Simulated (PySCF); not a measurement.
# C2H10B2SSi (SMILES BBS[SiH2]CC): what the fields show

```xyz
16

B     3.8755    0.4726   -0.0296
B     2.3231   -0.0187   -0.1610
S     1.4387   -0.7829    1.1866
Si   -0.5469   -1.1480    0.3871
C    -1.4483    0.5053    0.1329
C    -2.8256    0.3343   -0.4994
H     4.1673    1.5643    0.2883
H     4.7834   -0.2249   -0.2863
H     1.7094    0.1053   -1.1609
H    -1.1610   -1.9717    1.4220
H    -0.3971   -1.8777   -0.8720
H    -1.5575    1.0130    1.0948
H    -0.8478    1.1685   -0.4953
H    -3.4550   -0.3009    0.1190
H    -2.7449   -0.1263   -1.4811
H    -3.3209    1.2966   -0.6150
```

Geometry: GFN2-xTB.

Level of theory: wB97X-D/def2-SVPD, SCF density, gas phase in PySCF 2.14.0.

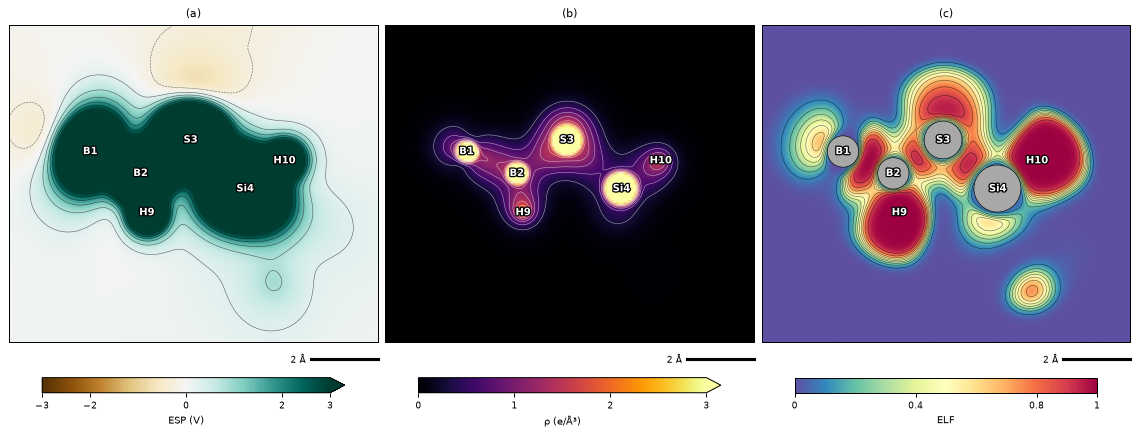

Figure 1. (a) electrostatic potential; (b) electron density; (c) ELF on the plane of atoms B1, B2 and H9. Grey discs cover the atomic cores in the ELF map.

What do the fields say about this system?

The section cuts through B, S, Si and H sites. B–B (1.63 Å): the density is about 1.2 e/Å³ at the midpoint; the ELF peaks at about 1 between the atoms; a covalent bond. B–S (1.78 Å): ρ is about 1.2 e/Å³ halfway; the ELF peaks at about 0.95 between the atoms (localised, covalent bonding). Si–S (2.17 Å): ρ at the midpoint is about 0.79 e/Å³; the ELF peaks at about 0.95 between the atoms, as expected for a covalent bond. B–H (1.18 Å): the density is about 1.2 e/Å³ at the midpoint; the ELF climbs to about 1 towards the hydrogen, as it does in any bond to H; an ordinary covalent bond to hydrogen. The ELF also peaks beside S3, away from the bonds: lone-pair regions. In this plane, outside the dense part of the molecule, the potential is most negative (−0.7 V) near S3.

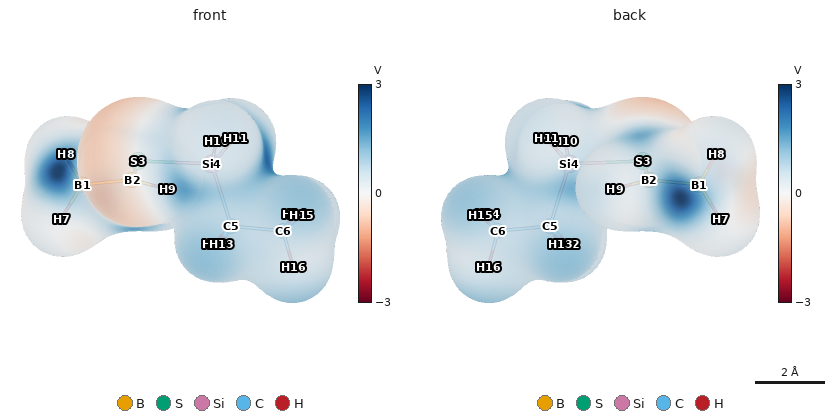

Figure 2. The electrostatic potential painted on the density surface at 0.004 e/bohr³, seen from the front and from behind; the colour scale runs from red (negative) to blue (positive).

Where is the surface potential most negative and most positive?

The most negative region (about −0.7 V, or −16 kcal/mol for a unit charge) lies over S3, the most positive (about +2.7 V, or +62 kcal/mol for a unit charge) over B1.

Cost: the TDDFT wB97X-D/def2-SVPD run behind this (16 atoms in its input) took 1.7 min (wall time) on one thread of Intel Xeon at 2.5 GHz, with a peak memory of 0.88 GiB. The host was shared with other jobs.
